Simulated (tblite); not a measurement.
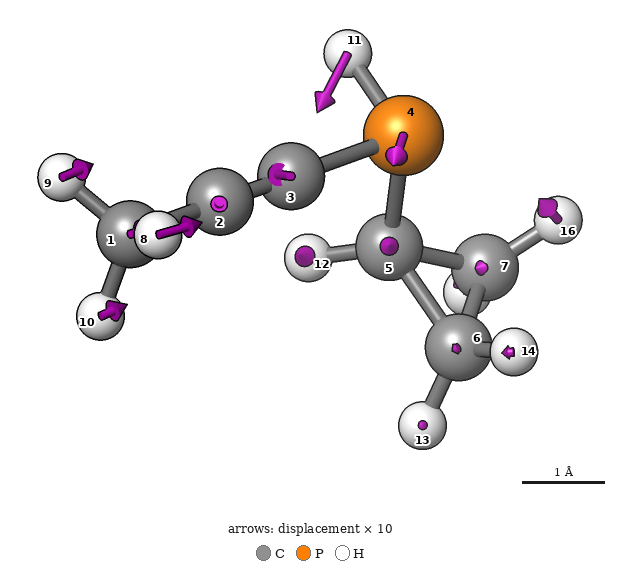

This is a relaxation of C$_{6}$H$_{9}$P. The starting structure is drawn; purple arrows show the displacements, magnified 10 times. The two geometries are superimposed by the best rigid fit.

The picture is a ball-and-stick view, seen from a free direction.

The calculation used tblite 0.8.0, GFN2-xTB geometry optimisation, gas phase. 

What did the optimiser do to the structure, and how much energy did it gain?

Answer. Over 24 geometry steps the energy falls by 4.03 kcal/mol. The atom that moves furthest after the best rigid fit is an H atom (0.091 Å). By element the largest moves are H 0.091 Å, C 0.082 Å, P 0.072 Å. Some distances before and after: C–P 1.849 → 1.763 Å, C–C 1.479 → 1.445 Å, C–C 1.182 → 1.205 Å, C–H 1.093 → 1.080 Å. Bond angles that change, for instance: C–C–P 179.3° → 173.1°, C–P–H 98.3° → 94.6°, C–C–H 120.8° → 118.2°.

The GFN2-xTB geometry optimisation behind this (16 atoms in its input) took 0.12 s on one thread of AMD EPYC 9R14, with a peak memory of 0.18 GiB. The host was shared, so the time is rough.
